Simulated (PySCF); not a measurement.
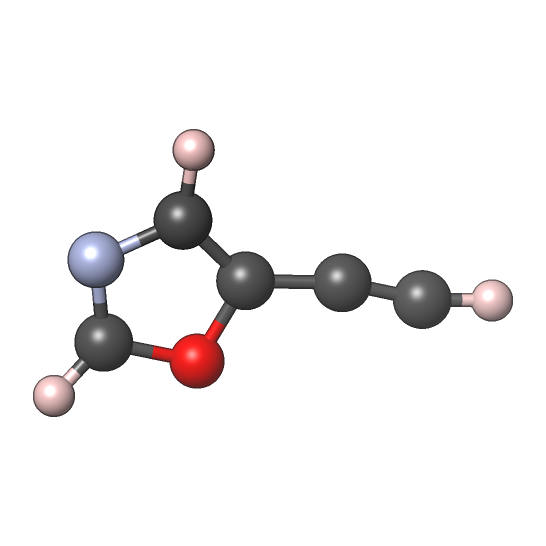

Rendered structure (ball-and-stick style). Colours: carbon dark grey, nitrogen light blue, oxygen red, hydrogen pink.

Geometry: a frame of a GFN2-xTB molecular-dynamics simulation, not a minimum.

Description:

It has 10 atoms: 5 carbon, 3 hydrogen, 1 nitrogen and 1 oxygen (C5H3NO). SMILES: `C#Cc1cnco1`. Independent rings (smallest set): 1 of 5 members, 1 of them aromatic. Among its groups: alkyne. Coordination, clear cases only: 2 C trigonal planar; 1 N bent; 1 O bent.

The PBE0/pcSseg-1 NMR shielding run behind this (10 atoms in its input) needed 31 s (wall time) on one thread (processor not recorded).
